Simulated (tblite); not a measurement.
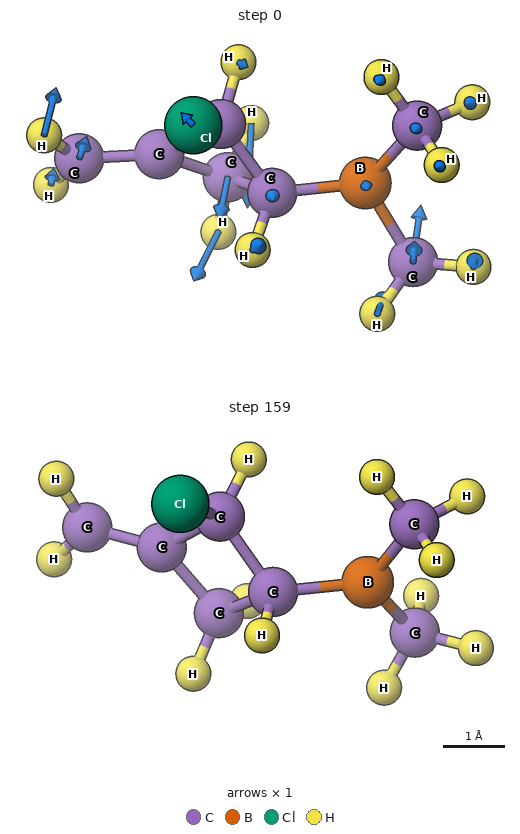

The structure of C₇H₁₂BCl before (top) and after (bottom) a relaxation, at one scale. The blue arrows give the displacements, at their true length.

A ball-and-stick model, seen from a free direction.

All numbers below come from GFN2-xTB geometry optimisation, gas phase in tblite 0.8.0. 

Question: Describe what moved and what it gained.

Answer: Over 159 geometry steps the energy falls by 0.926 eV. The largest move after the best rigid fit is that of an H atom, 1.43 Å. Largest moves by element: H 1.43 Å, C 0.84 Å, Cl 0.31 Å, B 0.21 Å. Near-neighbour distances that change, for instance: C–H 1.134 → 1.091 Å, B–C 1.611 → 1.575 Å, C–C 1.511 → 1.546 Å, B–C 1.551 → 1.581 Å. Among the angles between lasting bonds that change: B–C–H 104.5° → 113.8°, C–C–H 105.5° → 114.4°, H–C–H 117.3° → 108.8°. Among other motions, torsion angles change about C–C by about 25°, C–C by about 25°, C–C by about 20°. The run took 1.4 s on 1 thread of Arm Neoverse V1, with other jobs on the host.
